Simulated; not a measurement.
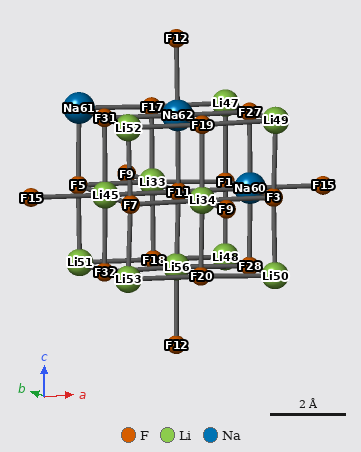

Solid F32Li26Na6 (a generated structure, set up in P1), before the relaxation. A ball-and-stick model of the atoms within 4.2 Å of the atom that moves most (axes of the cell of the calculation (origin shifted)), seen slightly off an axis.

Computed with an electronic-structure code, DFT, PBEsol, PAW, plane waves.

Set-up: plane-wave cutoff 420 eV; k-point mesh 1 × 1 × 1; mesh shifted by (0.25, 0.25, 0.25); no spin polarisation; cell relaxed at fixed shape; force threshold 0.03 eV/Å; at most 80 steps.

```
CELL_PARAMETERS angstrom
8.25170 0.00000 0.00000
0.00000 8.25170 0.00000
0.00000 0.00000 8.25170
ATOMIC_POSITIONS crystal
F 0.25079 0.00225 0.99323
F 0.25134 0.00288 0.50078
F 0.24533 0.50348 0.99977
F 0.24902 0.49890 0.50040
F 0.74576 0.99860 0.00224
F 0.75353 0.00074 0.50177
F 0.75433 0.49955 0.99654
F 0.75163 0.50046 0.49507
F 0.99755 0.24971 0.00058
F 0.00495 0.24858 0.49791
F 0.00455 0.75179 0.99862
F 0.99626 0.74889 0.50035
F 0.50058 0.24892 0.99748
F 0.50079 0.25288 0.50036
F 0.49860 0.74831 0.00071
F 0.50273 0.74745 0.50761
F 0.99853 0.00440 0.24807
F 0.00228 0.99582 0.74960
F 0.00002 0.50048 0.24726
F 0.99529 0.49980 0.75259
F 0.50001 0.00249 0.24737
F 0.49769 0.99706 0.74891
F 0.49687 0.50265 0.24931
F 0.50190 0.50246 0.75295
F 0.25168 0.24978 0.24763
F 0.25464 0.24916 0.74673
F 0.24806 0.75256 0.25008
F 0.24723 0.75096 0.74691
F 0.75025 0.24878 0.25247
F 0.75151 0.24955 0.75122
F 0.75154 0.75250 0.25045
F 0.75076 0.75017 0.74674
Li 0.99857 0.99648 0.00367
Li 0.99948 0.49938 0.00033
Li 0.00025 0.49987 0.49802
Li 0.50009 0.99872 0.99715
Li 0.50073 0.00054 0.50032
Li 0.49807 0.50165 0.99806
Li 0.50321 0.50153 0.50099
Li 0.24988 0.24924 0.00057
Li 0.24654 0.25335 0.50065
Li 0.24733 0.74805 0.49838
Li 0.74845 0.25534 0.99847
Li 0.74978 0.25223 0.50176
Li 0.75304 0.74980 0.99861
Li 0.74626 0.74434 0.50015
Li 0.25081 0.00212 0.24998
Li 0.25091 0.00417 0.74804
Li 0.25034 0.49701 0.25190
Li 0.24894 0.49828 0.74521
Li 0.75031 0.99809 0.74964
Li 0.74739 0.50335 0.24704
Li 0.74604 0.49955 0.75263
Li 0.99966 0.25122 0.24985
Li 0.00067 0.25070 0.74570
Li 0.99902 0.75463 0.75393
Li 0.49817 0.25056 0.74911
Li 0.49953 0.74932 0.75074
Na 0.99836 0.99957 0.49803
Na 0.24952 0.75038 0.00190
Na 0.74948 0.00219 0.25362
Na 0.99999 0.74652 0.24931
Na 0.50452 0.25123 0.25064
Na 0.50067 0.74771 0.25193
```

> What does the optimiser find from here?

F11 moves most relative to the cell: 0.22 Å along [−3 −1 −2]. Largest moves by element: F 0.22 Å, Li 0.19 Å, Na 0.06 Å. The drawn cell changes as follows: a = b = c 8.252 → 8.313 Å (+0.7 %); the volume changes by +2.2 %. Among the contacts that change: F31–Li45 2.078 → 2.359 Å, F11–Li33 2.020 → 2.233 Å, F27–Na60 2.048 → 2.247 Å, F11–Na60 2.022 → 2.218 Å. Bond angles that change, for instance: F11–Na62–F27 89.1° → 98.4°, F17–Na62–F31 88.3° → 96.7°, F5–Li33–F11 91.9° → 84.7°. The space group stays P1 (No. 1). The energy falls by 2.005 eV per cell of the calculation in 6 geometry steps. The largest force component goes from 1.4 to 0.0022 eV/Å. The pressure goes from 2.62 to 0.03 GPa.

The end point in the same view:

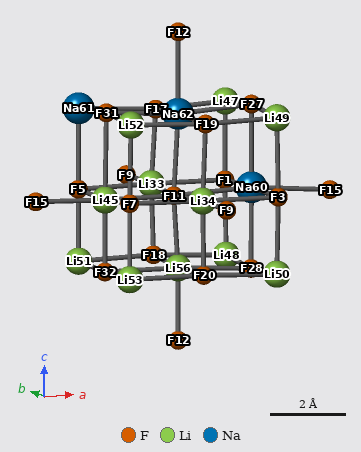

The run behind this (64 atoms in its input) took 7.6 s of wall time on one NVIDIA GB300 GPU, with 8 threads of Arm Neoverse V2. The command was `dft run in.yaml --threads 8 --pin off --max-ram 118750MiB --runs-dir r --events-out ev --progress --plain --backend cuda --devices 0,`. The host was shared, so the time is rough. The program was a development build.
